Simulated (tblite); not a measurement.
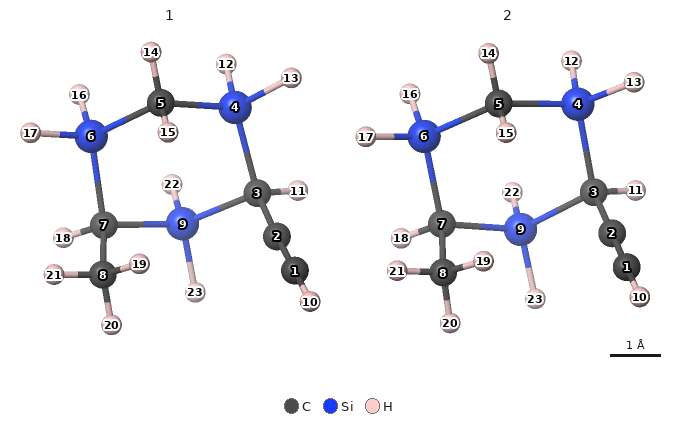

Two geometries of C₆H₁₄Si₃, drawn at one scale. One is the start of a relaxation, the other its converged end. A ball-and-stick model, seen face on.

Computed with GFN2-xTB geometry optimisation, gas phase in tblite. 

Question: Which of the two is the end point?

Answer: Structure 2 is the relaxed one. H10 moves most after the best rigid fit: 0.19 Å. By element the largest moves are H 0.19 Å, C 0.15 Å, Si 0.13 Å. Some distances before and after: C2–C3 1.486 → 1.438 Å, C3–Si4 1.868 → 1.914 Å, C5–Si6 1.855 → 1.900 Å, C3–Si9 1.882 → 1.914 Å. Bond angles that change, for instance: Si4–C3–Si9 104.5° → 113.3°, Si4–C5–Si6 106.8° → 113.9°, C3–Si4–C5 114.0° → 108.8°. Over 52 geometry steps the energy falls by 0.345 eV. Cost: 1.1 s on 1 thread of Arm Neoverse N1 (shared host).
